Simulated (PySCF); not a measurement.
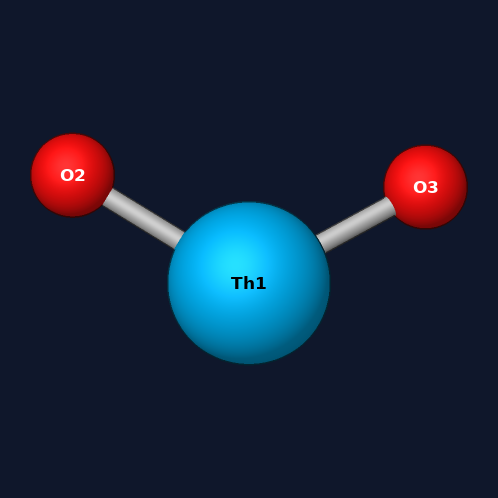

The questions are on Mulliken charges. Charge 0, singlet. Computed geometry: B3LYP/RSC97/def2-TZVP with core potentials optimisation. Properties computed with RKS-based B3LYP, Th Stuttgart RSC 1997 with ECP60, O def2-TZVP; scalar-relativistic core potentials; density fitting (PySCF 2.14.0).

List the Mulliken charges.

```tsv
atom	value (e)
Th1	1.32
O2	−0.66
O3	−0.66
```

Mulliken values depend strongly on the basis set and can even reverse the polarity of a bond. The search tried a few shapes and spins; others may lie lower.

Cost: the PySCF run behind this (3 atoms in its input) took 47 s of wall time on 4 threads of Arm Neoverse V2. The host was shared with other jobs, which can slow a run.
